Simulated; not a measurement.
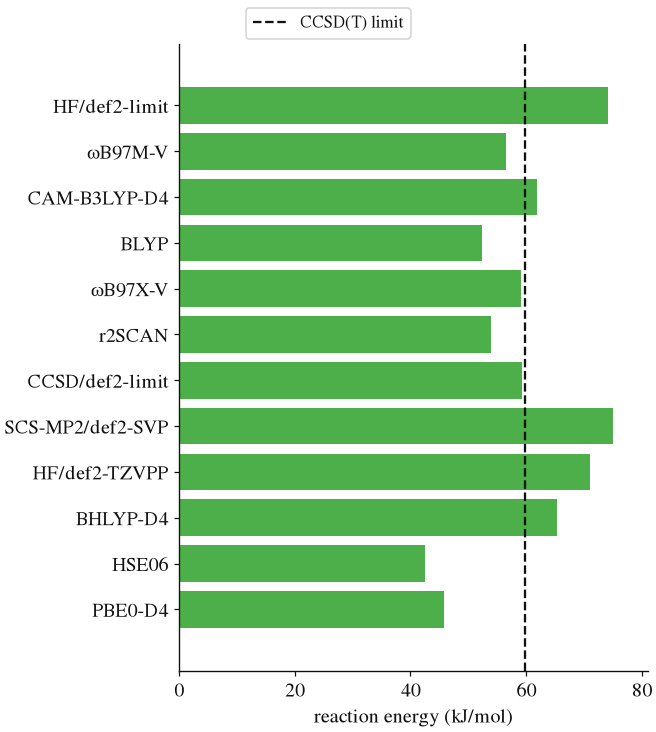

Electronic reaction energy of SnSiH₆O₂ ([OH][SnH2][O][SiH3]) + BH₃ (B) → BSnH₅O ([BH2][SnH2][OH]) + SiH₄O (O[SiH3]) (SMILES in brackets) at several levels (functionals in def2-TZVPP unless a basis is named), isolated molecules at PBE0-D4 triple-zeta geometries, minima by their frequencies, no zero-point or thermal terms. The line is frozen-core CCSD(T) at the basis limit (MP2 extrapolated from triple and quadruple zeta, plus CCSD(T) less MP2 in a smaller set). No dispersion term is added to BLYP, r2SCAN and HSE06. The distance of SCS-MP2/def2-SVP to the limit includes basis error. Core potentials past Kr.

Question: Which level comes closest to the line (CCSD(T) limit), and which misses most?

Answer: Closest CCSD/def2-limit (59.3 kJ/mol), against 59.8 kJ/mol; farthest HSE06 (42.5 kJ/mol).

Question: What range do the values span, the line included?

Answer: From 42.5 kJ/mol (HSE06) to 75.0 kJ/mol (SCS-MP2/def2-SVP).

Known limits of this run: outer-core shells are correlated without core-valence functions, which makes the correlated values less sure; spin-orbit coupling is left out, and with Sn it can shift these values; one conformer of each flexible molecule.
